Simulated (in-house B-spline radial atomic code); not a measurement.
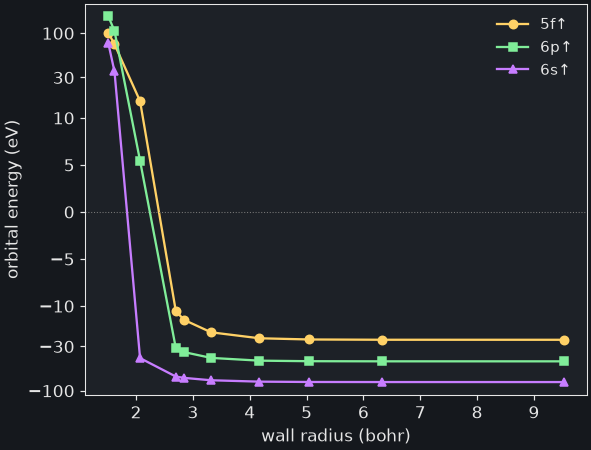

System: the Cm²⁺ ion, configuration [Rn] 5f8 (high spin). It is put inside a hard spherical wall of varying radius. All numbers are computed, not measured: scalar-relativistic (spin-free one-electron X2C) Hartree-Fock, spin-polarised, average of configuration, Fermi nucleus, hard spherical wall, basis-set limit (an in-house B-spline radial code). The plot shows the outer orbital energies (spin up), on a scale that is linear within ±10 eV and logarithmic beyond.

How do the levels move, and do any cross?

The levels rise as the wall closes in: 5f↑ goes from −25.0 eV at 9.53 bohr to 101.5 eV at 1.51 bohr and passes zero between 2.7 and 2.07 bohr. On compression 5f↑ drops below 6p↑ between 2.07 and 1.62 bohr; the level of higher l rises less. The fastest to rise is 6p↑ (by 204.0 eV), the slowest 5f↑ (by 126.5 eV): the wall presses hardest on the most extended orbitals.

Run times: 10 timed runs behind this needed 0.38 to 0.58 s of wall time each (median 0.48 s), on one thread (processor not recorded).
